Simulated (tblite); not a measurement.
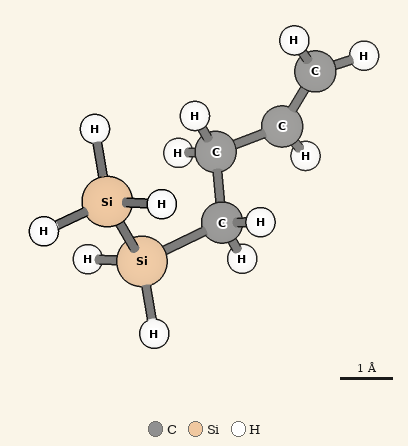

*The structure as given in the input (ball-and-stick view, seen at a tilt).*

Bond lengths as drawn: C–C 1.34 to 1.52 Å, C–H 1.09 to 1.11 Å, C–Si 1.87 Å, H–Si 1.48 to 1.49 Å and Si–Si 2.31 Å.

## Geometry relaxation of C₄H₁₂Si₂

- system: C₄H₁₂Si₂, SMILES C=CCC[SiH2][SiH3]
- method: GFN2-xTB geometry optimisation, gas phase (tblite 0.8.0)

## Input file
```
{"job": {"kind": "relax", "xc": "GFN2-xTB", "basis": "xTB"}, "charge": 0, "multiplicity": 1}
C      2.875100     1.353500    -0.208000
C      2.351100     0.133200    -0.059800
C      0.968900    -0.262700    -0.441800
C      0.143300    -0.686500     0.768300
Si    -1.618000    -1.227600     0.434000
Si    -2.878300     0.595200    -0.229100
H      2.286800     2.170600    -0.639400
H      3.892800     1.580200     0.097700
H      2.986900    -0.654400     0.381200
H      0.461100     0.573700    -0.954300
H      1.019600    -1.081200    -1.173100
H      0.119500     0.115400     1.515800
H      0.646800    -1.534700     1.274300
H     -2.194500    -1.827500     1.655300
H     -1.619500    -2.264300    -0.629600
H     -4.280400     0.196900    -0.497500
H     -2.876000     1.632600     0.846700
H     -2.293900     1.193900    -1.456000
```

The first line tells a small driver script what to run in tblite; the rest is the geometry in Å.

Machine: 1 CPU thread, shared host.

Run as:
```bash
OMP_NUM_THREADS=1 python <driver script> task.json out
```

## Output
```
step      E/eV     max force
  0    -492.09619    1.160
  1    -492.14764    0.580
  2    -492.16512    0.470
  3    -492.17601    0.224
  4    -492.18212    0.171
  5    -492.18671    0.169
  6    -492.19167    0.219
  7    -492.19604    0.178
  8    -492.19963    0.149
  9    -492.20200    0.107
 10    -492.20343    0.074
 11    -492.20434    0.065
 12    -492.20511    0.084
 13    -492.20571    0.070
 14    -492.20611    0.066
 15    -492.20636    0.056
 16    -492.20657    0.038
 17    -492.20678    0.039
 18    -492.20700    0.034
 19    -492.20721    0.036
 20    -492.20740    0.037
 21    -492.20757    0.034
 22    -492.20770    0.026
 23    -492.20780    0.024
 24    -492.20787    0.023
 25    -492.20793    0.020
 26    -492.20801    0.023
 27    -492.20810    0.034
 28    -492.20820    0.032
 29    -492.20828    0.020
 30    -492.20833    0.017
 31    -492.20838    0.021
 32    -492.20844    0.024
 33    -492.20851    0.025
 34    -492.20857    0.019
 35    -492.20862    0.018
 36    -492.20868    0.022
 37    -492.20875    0.023
 38    -492.20882    0.018
 39    -492.20887    0.016
 40    -492.20892    0.014
 41    -492.20896    0.016
 42    -492.20901    0.015
 43    -492.20907    0.019
 44    -492.20911    0.019
 45    -492.20915    0.018
 46    -492.20920    0.016
 47    -492.20923    0.012
 48    -492.20926    0.013
 49    -492.20929    0.014
 50    -492.20933    0.016
 51    -492.20938    0.018
 52    -492.20943    0.020
 53    -492.20948    0.017
 54    -492.20953    0.016
 55    -492.20957    0.016
 56    -492.20963    0.022
 57    -492.20971    0.030
 58    -492.20982    0.031
 59    -492.20994    0.025
 60    -492.21004    0.021
 61    -492.21012    0.020
 62    -492.21020    0.020
 63    -492.21031    0.030
 64    -492.21046    0.032
 65    -492.21063    0.035
 66    -492.21076    0.026
 67    -492.21085    0.019
 68    -492.21093    0.024
 69    -492.21102    0.022
 70    -492.21110    0.021
 71    -492.21115    0.014
 72    -492.21117    0.015
 73    -492.21120    0.014
 74    -492.21124    0.015
 75    -492.21128    0.012
 76    -492.21131    0.010
```

## Trajectory as extended XYZ (Å, eV, eV/Å), 6 of the 77 frames kept, from step=0 to step=76
```
18
Properties=species:S:1:pos:R:3:forces:R:3 step=0 energy=-492.09619
C     2.8751    1.3535   -0.2080   -0.4960  -0.4580   0.0020
C     2.3511    0.1332   -0.0598    1.0030   0.5600   0.1590
C     0.9689   -0.2627   -0.4418   -0.3680   0.2470  -0.4200
C     0.1433   -0.6865    0.7683    0.6870  -0.4950   0.7400
Si   -1.6180   -1.2276    0.4340   -0.9170  -0.1220  -0.4850
Si   -2.8783    0.5952   -0.2291    0.0100   0.1370   0.1050
H     2.2868    2.1706   -0.6394    0.3560  -0.3900   0.2220
H     3.8928    1.5802    0.0977   -0.3580  -0.0300  -0.1260
H     2.9869   -0.6544    0.3812   -0.4790   0.3580  -0.2330
H     0.4611    0.5737   -0.9543    0.1980  -0.1470   0.2110
H     1.0196   -1.0812   -1.1731   -0.0220  -0.0250   0.2010
H     0.1195    0.1154    1.5158    0.1360   0.0240  -0.1750
H     0.6468   -1.5347    1.2743    0.0310   0.3520  -0.2060
H    -2.1945   -1.8275    1.6553    0.1880  -0.0390  -0.1060
H    -1.6195   -2.2643   -0.6296    0.0770   0.0590   0.2580
H    -4.2804    0.1969   -0.4975    0.3050   0.2190   0.0160
H    -2.8760    1.6326    0.8467   -0.0850  -0.2310  -0.4290
H    -2.2939    1.1939   -1.4560   -0.2680  -0.0200   0.2660
18
Properties=species:S:1:pos:R:3:forces:R:3 step=15 energy=-492.20636
C     2.8573    1.3428   -0.2053   -0.0050  -0.0040  -0.0090
C     2.3512    0.1320   -0.0653   -0.0100   0.0110   0.0270
C     0.9573   -0.2635   -0.4375    0.0080   0.0030  -0.0050
C     0.1720   -0.7100    0.7986    0.0010  -0.0030  -0.0060
Si   -1.6248   -1.2288    0.4115    0.0010  -0.0080   0.0060
Si   -2.8750    0.6052   -0.2367    0.0130  -0.0090   0.0030
H     2.2853    2.1495   -0.6356    0.0060  -0.0080   0.0000
H     3.8648    1.5801    0.0946   -0.0260   0.0010  -0.0040
H     2.9462   -0.6565    0.3796    0.0020  -0.0030  -0.0170
H     0.4501    0.5731   -0.9228   -0.0030   0.0210   0.0110
H     1.0021   -1.0903   -1.1524   -0.0160  -0.0200   0.0030
H     0.1635    0.1111    1.5201    0.0100  -0.0110   0.0000
H     0.7110   -1.5305    1.2767   -0.0200  -0.0180  -0.0020
H    -2.1444   -1.8657    1.6332    0.0050   0.0090  -0.0080
H    -1.5838   -2.3031   -0.5973    0.0300   0.0430   0.0210
H    -4.2711    0.2614   -0.5137   -0.0060  -0.0120  -0.0050
H    -2.9083    1.6535    0.7888    0.0090   0.0010  -0.0010
H    -2.3622    1.2461   -1.4518    0.0020   0.0080  -0.0160
18
Properties=species:S:1:pos:R:3:forces:R:3 step=30 energy=-492.20833
C     2.8489    1.3402   -0.2090   -0.0040   0.0110   0.0070
C     2.3466    0.1285   -0.0666    0.0100  -0.0010  -0.0070
C     0.9512   -0.2637   -0.4315   -0.0010   0.0000   0.0060
C     0.1766   -0.7131    0.8096    0.0020  -0.0120   0.0080
Si   -1.6204   -1.2181    0.4165    0.0000   0.0000   0.0060
Si   -2.8712    0.6092   -0.2440    0.0060  -0.0010  -0.0020
H     2.2714    2.1439   -0.6364   -0.0030   0.0090  -0.0030
H     3.8543    1.5839    0.0901    0.0040  -0.0040  -0.0070
H     2.9451   -0.6613    0.3706    0.0050  -0.0040  -0.0010
H     0.4423    0.5783   -0.9065    0.0000   0.0000   0.0030
H     0.9837   -1.0899   -1.1483    0.0010   0.0070  -0.0020
H     0.1885    0.0978    1.5419   -0.0140  -0.0050  -0.0060
H     0.7068   -1.5485    1.2711    0.0050  -0.0080   0.0000
H    -2.1483   -1.8590    1.6314   -0.0040  -0.0050  -0.0060
H    -1.5507   -2.2821   -0.5996   -0.0060   0.0090   0.0130
H    -4.2649    0.2516   -0.5185   -0.0010   0.0020   0.0040
H    -2.9020    1.6607    0.7784   -0.0040   0.0030  -0.0070
H    -2.3667    1.2478   -1.4644    0.0040   0.0000  -0.0070
18
Properties=species:S:1:pos:R:3:forces:R:3 step=46 energy=-492.20920
C     2.8442    1.3462   -0.2125    0.0020   0.0050  -0.0020
C     2.3479    0.1320   -0.0690   -0.0030  -0.0030   0.0030
C     0.9481   -0.2603   -0.4175   -0.0150  -0.0050  -0.0020
C     0.1806   -0.7280    0.8217    0.0050  -0.0030   0.0100
Si   -1.6208   -1.2169    0.4247    0.0090   0.0120   0.0000
Si   -2.8610    0.6124   -0.2513   -0.0070   0.0080  -0.0060
H     2.2579    2.1517   -0.6244   -0.0050   0.0050   0.0020
H     3.8555    1.5888    0.0664    0.0070   0.0020   0.0020
H     2.9578   -0.6593    0.3495   -0.0070  -0.0020   0.0030
H     0.4318    0.5859   -0.8770    0.0040   0.0060   0.0020
H     0.9754   -1.0761   -1.1459    0.0000  -0.0050  -0.0080
H     0.1972    0.0723    1.5654   -0.0080  -0.0050   0.0020
H     0.7094   -1.5724    1.2691    0.0010   0.0050  -0.0110
H    -2.1646   -1.8606    1.6306    0.0050   0.0010   0.0050
H    -1.5566   -2.2754   -0.5963   -0.0010  -0.0080   0.0010
H    -4.2549    0.2490   -0.5191    0.0000   0.0040   0.0000
H    -2.8979    1.6821    0.7520    0.0080  -0.0080  -0.0020
H    -2.3591    1.2349   -1.4816    0.0030  -0.0080   0.0010
18
Properties=species:S:1:pos:R:3:forces:R:3 step=61 energy=-492.21012
C     2.8352    1.3556   -0.2086   -0.0020  -0.0060  -0.0080
C     2.3381    0.1412   -0.0690    0.0020  -0.0020  -0.0180
C     0.9334   -0.2444   -0.4077    0.0110   0.0000  -0.0040
C     0.1816   -0.7475    0.8266    0.0020   0.0050  -0.0140
Si   -1.6240   -1.2254    0.4365    0.0030   0.0040   0.0010
Si   -2.8432    0.6075   -0.2706    0.0010  -0.0050   0.0070
H     2.2408    2.1653   -0.6007    0.0110   0.0070   0.0020
H     3.8534    1.5929    0.0504   -0.0140   0.0040   0.0140
H     2.9528   -0.6569    0.3294   -0.0100   0.0000   0.0020
H     0.4123    0.6133   -0.8403    0.0000  -0.0070   0.0110
H     0.9542   -1.0415   -1.1575   -0.0040   0.0070  -0.0040
H     0.2046    0.0305    1.5933    0.0020  -0.0070   0.0000
H     0.7174   -1.6045    1.2401   -0.0050   0.0070   0.0070
H    -2.1603   -1.8453    1.6586   -0.0100  -0.0020  -0.0130
H    -1.5729   -2.2961   -0.5733   -0.0010  -0.0060   0.0160
H    -4.2475    0.2761   -0.5237    0.0030  -0.0100  -0.0010
H    -2.8512    1.6917    0.7166    0.0100   0.0130   0.0000
H    -2.3334    1.1938   -1.5154    0.0000  -0.0020   0.0040
18
Properties=species:S:1:pos:R:3:forces:R:3 step=76 energy=-492.21131
C     2.8214    1.3676   -0.1996    0.0030  -0.0010  -0.0060
C     2.3223    0.1521   -0.0785   -0.0020   0.0000   0.0020
C     0.9124   -0.2232   -0.4051   -0.0040   0.0000   0.0020
C     0.1854   -0.7708    0.8253    0.0040  -0.0050   0.0040
Si   -1.6265   -1.2381    0.4539    0.0010  -0.0040   0.0020
Si   -2.8112    0.6018   -0.2893    0.0000   0.0050  -0.0020
H     2.2291    2.1868   -0.5745   -0.0010   0.0040   0.0080
H     3.8411    1.5972    0.0596    0.0020   0.0020   0.0020
H     2.9379   -0.6540    0.3019   -0.0050  -0.0030  -0.0020
H     0.3814    0.6498   -0.7923    0.0050  -0.0010  -0.0090
H     0.9171   -0.9911   -1.1851    0.0010   0.0040   0.0000
H     0.2217   -0.0202    1.6182    0.0010   0.0020  -0.0050
H     0.7304   -1.6393    1.2001   -0.0010  -0.0050   0.0060
H    -2.1762   -1.8244    1.6862    0.0040   0.0030   0.0010
H    -1.5922   -2.3373   -0.5250    0.0000   0.0020  -0.0030
H    -4.2252    0.2947   -0.5171   -0.0010  -0.0010   0.0040
H    -2.7755    1.7171    0.6629    0.0010   0.0000  -0.0040
H    -2.3020    1.1377   -1.5569   -0.0060  -0.0020  -0.0010
```

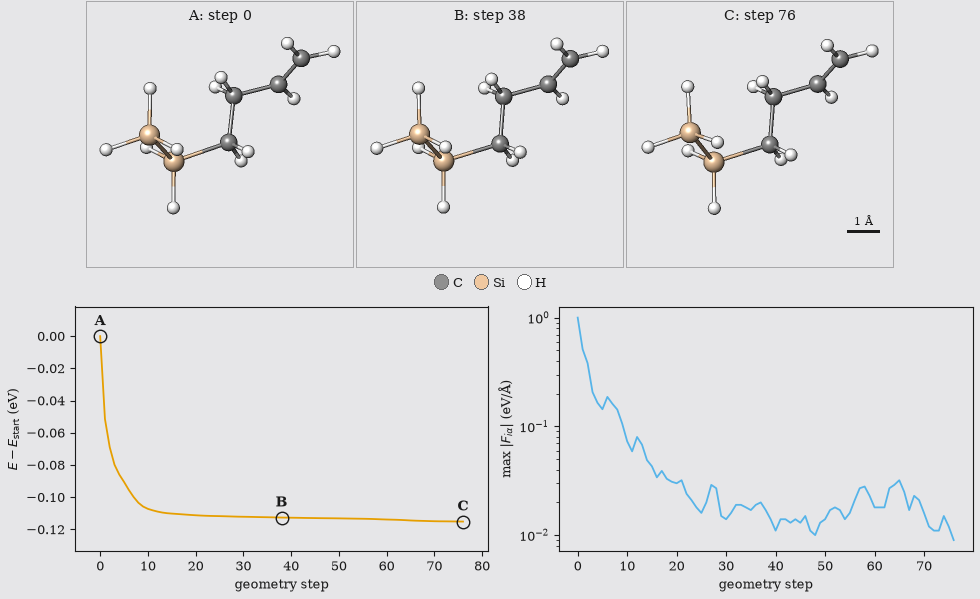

*Frames of the relaxation (ball-and-stick view, seen at a tilt) above the curves, on which the letters mark them (steps are counted from 0).*

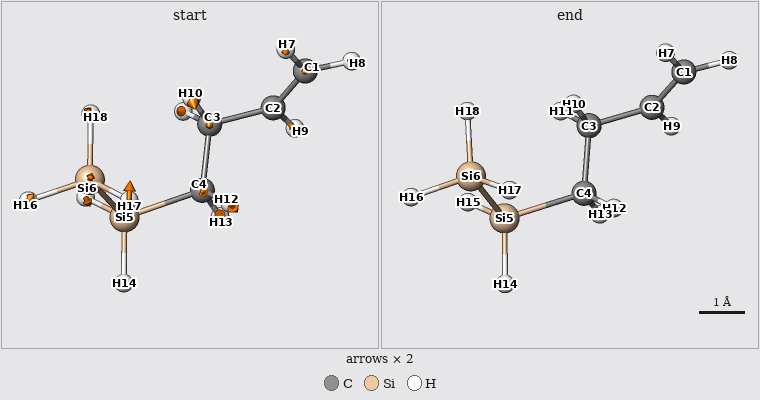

*Before (left) and after (right) the relaxation, at one scale (ball-and-stick view, seen at a tilt). The orange arrows give the displacements, magnified 2 times.*

The energy falls by 0.115 eV in 76 geometry steps. Largest force component: 1 eV/Å at the start, 0.009 eV/Å at the end. The largest move after the best rigid fit is that of H17, 0.23 Å. Largest moves by element: H 0.23 Å, C 0.11 Å, Si 0.09 Å. Distances before and after: C4–Si5 1.873 → 1.908 Å, Si6–H16 1.482 → 1.465 Å, C1–H7 1.095 → 1.078 Å, C4–H13 1.109 → 1.092 Å. Among the angles that change: C3–C4–Si5 116.6° → 112.5°, Si5–C4–H13 106.7° → 110.3°, Si6–Si5–H14 110.1° → 113.3°. (Atoms are counted from 1 in the order of the input.)

## Results in brief

```csv
quantity,value
outcome,converged
total energy,−492.2113 eV
wall time,0.55 s
peak memory,0.18 GiB
```

Hardware: one thread of Arm Neoverse V1. The machine was shared with other jobs.
